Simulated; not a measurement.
# One shape, several levels: doublet [InH3]+

Wanted: a comparison of 6 runs (UHF/STO-3G, U-r2SCAN/STO-3G, U-r2SCAN0/STO-3G, U-wB97X/STO-3G, UHSE06/STO-3G, UMP2/STO-3G) of doublet [InH3]+. 

The results are computed with an electronic-structure code.

29 further runs of the same task are left out: 1 that didn't finish, 28 set aside as unsound or not needed.

### 1 Starting point

The species is [InH3]+ (4 atoms), meant as a doublet with charge +1. As SMILES of the parent species, `[InH3]`. The coordinates come from a PBE0-D4/def2-TZVP relaxation. That shape belongs to the parent species and isn't relaxed for this state.

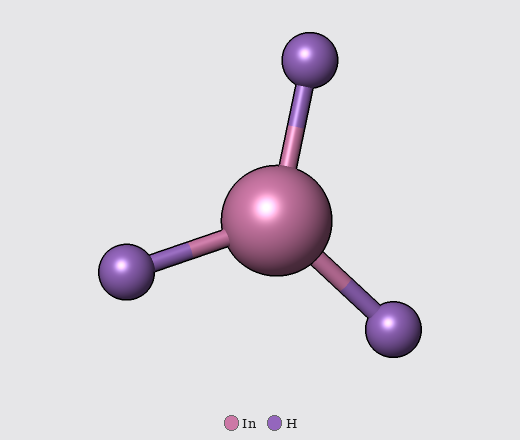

Viewed from a chosen angle; indium pink, hydrogen purple.

### 2 A single-point energy at UHF/STO-3G (run 1)

Input file run.yaml:

```yaml
crystal:
  periodic: [false, false, false]
  atoms:
    - {symbol: In, position_ang: [0.013900, -0.015100, -0.005100]}
    - {symbol: H, position_ang: [0.415500, 1.516000, 0.678200]}
    - {symbol: H, position_ang: [-1.095600, -0.107300, -1.321400]}
    - {symbol: H, position_ang: [0.721800, -1.454000, 0.628000]}
basis:
  gaussian:
    orbitals: STO-3G
magnetization:
  spin_polarized: true
  initial_magnetization: 1
total_charge: 1
hamiltonian:
  xc: hf
accuracy: high
```

Command:

```bash
$ dft run run.yaml --threads 1 --pin off --max-ram 2610MiB --events-out events.jsonl --progress --plain --runs-dir runs
```

Output:

```text
Warning: RAYON_NUM_THREADS=1 ignored (pool sized by the plan → 1); use --threads N
Functional definition: HF
  name "HF"
  exchange = exact_x
  correlation = 0
523 factors; integrals over basis functions are off by at most 3.9e-9 eV
mean field evaluation 1: about -154676.6114 eV, gradient 7.1e0 eV
mean field evaluation 2: about -154676.6078 eV, gradient 7.1e0 eV
mean field evaluation 4: about -154677.3654 eV, gradient 9.4e-1 eV
mean field evaluation 8: about -154677.4037 eV, gradient 3.7e-2 eV
mean field evaluation 16: about -154677.4078 eV, gradient 2.3e-1 eV
mean field evaluation 32: about -154673.8661 eV, gradient 1.4e1 eV
mean field evaluation 64: about -154677.3035 eV, gradient 1.7e0 eV
mean field evaluation 96: about -154677.4008 eV, gradient 4.2e-3 eV
mean field evaluation 128: about -154677.4008 eV, gradient 4.9e-3 eV
mean field -154677.41480182 eV, -5684.2901498496 hartree, gradient 2.8e-8 eV, S^2 0.839801; 6 other end points of the search recorded, 0 dependent functions left out
reference -154677.41480182 eV, -5684.2901498496 hartree; 26, 25 occupied and 4, 5 virtual orbitals, 523 factors
Total energy: -154677.41480182 eV, -5684.2901498496 hartree
```

It took 1.6 s on 1 thread of Arm Neoverse V1, shared host.

### 3 The energy at U-r2SCAN/STO-3G (run 2)

Input file input.yaml:

```yaml
crystal:
  periodic: [false, false, false]
  atoms:
    - {symbol: In, position_ang: [0.013900, -0.015100, -0.005100]}
    - {symbol: H, position_ang: [0.415500, 1.516000, 0.678200]}
    - {symbol: H, position_ang: [-1.095600, -0.107300, -1.321400]}
    - {symbol: H, position_ang: [0.721800, -1.454000, 0.628000]}
basis:
  gaussian: {orbitals: STO-3G}
magnetization: {spin_polarized: true, initial_magnetization: 1}
accuracy: high
total_charge: 1
hamiltonian: {xc: r2scan}
```

Command:

```bash
$ dft run input.yaml --threads 1 --pin off --max-ram 2610MiB --events-out events.jsonl --progress --plain --runs-dir runs
```

Output:

```text
Warning: RAYON_NUM_THREADS=1 ignored (pool sized by the plan → 1); use --threads N
Functional definition: r2SCAN
  name "r2SCAN"
  parameter k0 = 0.174
  parameter k1 = 0.065
  parameter a1 = 4.9479
  exchange = r2scan_x(k0 = k0, k1 = k1, a1 = a1)
  correlation = r2scan_c
523 factors; integrals over basis functions are off by at most 3.9e-9 eV
mean field evaluation 1: about -154729.9415 eV, gradient 2.8e1 eV
mean field evaluation 2: about -154733.2071 eV, gradient 1.9e1 eV
mean field evaluation 4: about -154736.8953 eV, gradient 6.7e0 eV
mean field evaluation 8: about -154737.2319 eV, gradient 4.4e0 eV
mean field evaluation 16: about -154737.5032 eV, gradient 1.9e-3 eV
mean field evaluation 32: about -154737.5032 eV, gradient 2.6e-3 eV
mean field -154737.50317172 eV, -5686.4983567138 hartree, gradient 3.3e-8 eV, S^2 0.756632; 6 other end points of the search recorded, 0 dependent functions left out
reference -154737.50317258 eV, -5686.4983567457 hartree; 26, 25 occupied and 4, 5 virtual orbitals, 523 factors
Total energy: -154737.50317258 eV, -5686.4983567457 hartree
```

It took 20 s on 1 thread of Arm Neoverse V1, shared host; peak memory 0.21 GiB.

### 4 The energy at U-r2SCAN0/STO-3G (run 3)

Input file molecule.yaml:

```yaml
crystal:
  periodic: [false, false, false]
  atoms:
    - symbol: In
      position_ang: [0.013900, -0.015100, -0.005100]
    - symbol: H
      position_ang: [0.415500, 1.516000, 0.678200]
    - symbol: H
      position_ang: [-1.095600, -0.107300, -1.321400]
    - symbol: H
      position_ang: [0.721800, -1.454000, 0.628000]
basis:
  gaussian: {orbitals: STO-3G}
total_charge: 1
accuracy: high
magnetization: {spin_polarized: true, initial_magnetization: 1}
hamiltonian: {xc: {name: r2SCAN0}}
```

Command:

```bash
$ dft run molecule.yaml --threads 1 --pin off --max-ram 2610MiB --events-out events.jsonl --progress --plain --runs-dir runs
```

Output:

```text
Warning: RAYON_NUM_THREADS=1 ignored (pool sized by the plan → 1); use --threads N
Functional definition: r2SCAN0
  name "r2SCAN0"
  parameter a = 0.25
[... 3 set-up lines as earlier in the session ...]
  exchange = (1 - a)*r2scan_x(k0 = k0, k1 = k1, a1 = a1) + a*exact_x
[... 1 set-up line as earlier in the session ...]
523 factors; integrals over basis functions are off by at most 3.9e-9 eV
mean field evaluation 1: about -154738.3197 eV, gradient 1.4e1 eV
mean field evaluation 2: about -154739.5354 eV, gradient 7.9e0 eV
mean field evaluation 4: about -154740.1155 eV, gradient 3.1e-1 eV
mean field evaluation 8: about -154740.0973 eV, gradient 8.1e-2 eV
mean field evaluation 16: about -154740.1059 eV, gradient 4.3e-2 eV
mean field evaluation 32: about -154740.1060 eV, gradient 9.6e-3 eV
mean field -154740.10604191 eV, -5686.5940104291 hartree, gradient 3.4e-8 eV, S^2 0.763062; 2 other end points of the search recorded, 0 dependent functions left out
reference -154740.10604257 eV, -5686.5940104536 hartree; 26, 25 occupied and 4, 5 virtual orbitals, 523 factors
Total energy: -154740.10604257 eV, -5686.5940104536 hartree
```

Run time: 27 s. Hardware: 1 thread of Arm Neoverse V1, shared host; peak memory 0.23 GiB.

Runs 4 to 5 aren't shown in full; the table further down has their settings and results.

### 5 A single-point energy at UMP2/STO-3G (run 6)

input.yaml: that of step 3 with these lines changed.

```diff
@@ -8,6 +8,11 @@
 basis:
-  gaussian: {orbitals: STO-3G}
-magnetization: {spin_polarized: true, initial_magnetization: 1}
+  gaussian:
+    orbitals: STO-3G
 accuracy: high
 total_charge: 1
-hamiltonian: {xc: r2scan}
+magnetization:
+  spin_polarized: true
+  initial_magnetization: 1
+correlation:
+  method: mp2
+  frozen_orbitals: {H: 0, In: 18}
```

Command:

```bash
$ dft run input.yaml --threads 1 --pin off --max-ram 2610MiB --events-out events.jsonl --progress --plain --runs-dir runs
```

Output:

```text
Warning: RAYON_NUM_THREADS=1 ignored (pool sized by the plan → 1); use --threads N
[... 4 set-up lines as earlier in the session ...]
523 factors; integrals over basis functions are off by at most 3.9e-9 eV
mean field evaluation 1: about -154676.6114 eV, gradient 7.1e0 eV
mean field evaluation 2: about -154676.6078 eV, gradient 7.1e0 eV
mean field evaluation 4: about -154677.3654 eV, gradient 9.4e-1 eV
mean field evaluation 8: about -154677.4037 eV, gradient 3.7e-2 eV
mean field evaluation 16: about -154677.4078 eV, gradient 2.3e-1 eV
mean field evaluation 32: about -154677.3965 eV, gradient 5.3e-1 eV
mean field evaluation 64: about -154677.4129 eV, gradient 3.2e-1 eV
mean field -154677.41480182 eV, -5684.2901498496 hartree, gradient 2.8e-8 eV, S^2 0.839801; 4 other end points of the search recorded, 0 dependent functions left out
18 core orbitals not correlated: weight in the atoms' cores, before any rotation towards them, 1.000 or more for the frozen orbitals, at most 0.000 for the correlated occupied ones
reference -154677.41480182 eV, -5684.2901498496 hartree; 8, 7 occupied and 4, 5 virtual orbitals, 523 factors
second order -0.80662186 eV of doubles, -0.00000000 eV of singles
Total energy: -154678.22142368 eV, -5684.3197926561 hartree
```

Wall time 1.4 s (1 thread of Arm Neoverse V1, shared host); peak memory 0.092 GiB.

### 6 All runs side by side

```
run             level  frozen core orbitals   energy (Eh)   ⟨S²⟩  wall time
  1        UHF/STO-3G                     –  -5684.290150  0.840      1.6 s
  2   U-r2SCAN/STO-3G                     –  -5686.498357  0.757       20 s
  3  U-r2SCAN0/STO-3G                     –  -5686.594010  0.763       27 s
  4    U-wB97X/STO-3G                     –  -5686.461010  0.760       47 s
  5     UHSE06/STO-3G                     –  -5686.048669  0.757      9.9 s
  6       UMP2/STO-3G                    18  -5684.319793  0.840      1.4 s
```

### 7 Summary of results

| quantity | value |
| --- | --- |
| run 6: total energy | -5684.31979 Eh |
| run 6: correlation energy (18 core orbitals frozen) | -29.6 mEh |
| run 6: ⟨S²⟩ of the reference determinant | 0.840 |

What this shows: Totals of different functionals can't be ranked against each other. In runs 1, 2, 3, 4, 5, 6 the basis is minimal, so the values are rough. In runs 1, 2, 3, 4, 5, 6 relativity is left out where basis or elements ask for it. All runs together took 1.8 min, the longest 47 s.
